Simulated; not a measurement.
# Structure: H-CC-F chair bilayer

H-CC-F chair bilayer; a = 2.545 Å in the plane. The picture shows the structure after relaxing cell and atoms with PBEsol with D3(BJ) dispersion.

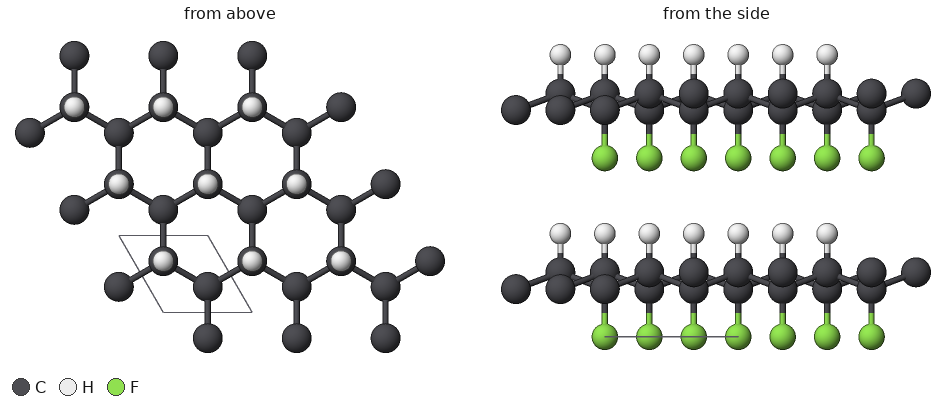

Two layers lie on one another. The gap between them, from the highest nuclei of one to the lowest of the next, measures 2.16 Å, and no bonds cross it. The closest atoms on its two sides are 2.62 Å apart. Each H has one C neighbour, 1.11 Å away.

Cost of the run (cell relaxation, PBEsol-D3(BJ), HC2F, 8 atoms, k-mesh 18×18×1, cutoff 420 eV): 72 s of wall time on 4 threads of Arm Neoverse V1, shared host.
